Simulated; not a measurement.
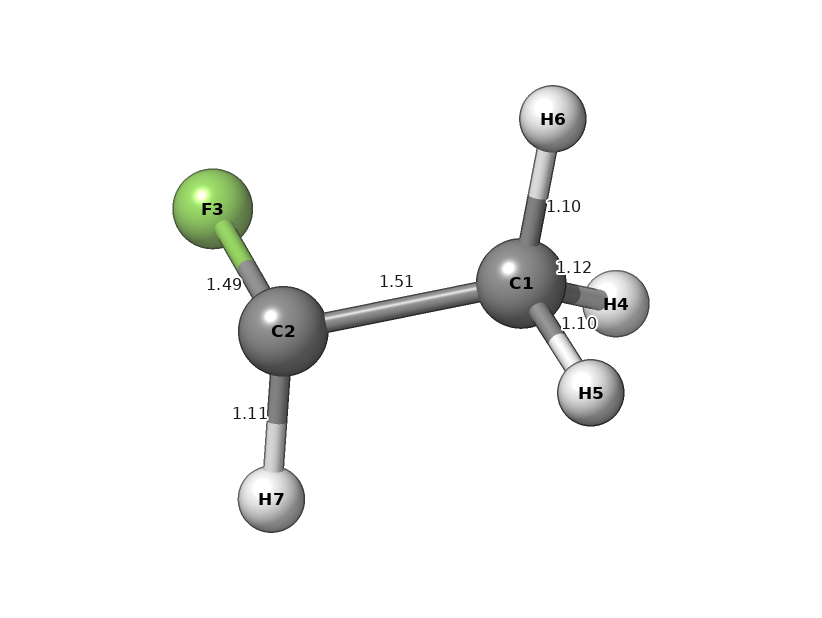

The numbers beside the sticks are distances in Å. Sticks don't show bond order. State: charge −1, singlet. Computed geometry: PBE0-D4/def2-TZVPD optimisation. No frequency run is at hand to confirm it as a minimum.

Which of the marked bonds are single, double, triple or aromatic?

Answer. C1–C2 single; C1–H4 single; C1–H5 single; C1–H6 single; C2–F3 single; C2–H7 single. This is one Lewis structure.

Give the structure as SMILES.

Answer. C[CH-]F

The PBE0-D4/def2-TZVPD relaxation behind this (7 atoms in its input) needed 17 s on 2 threads of Arm Neoverse V1. The host was shared with other jobs. The program was a development build.
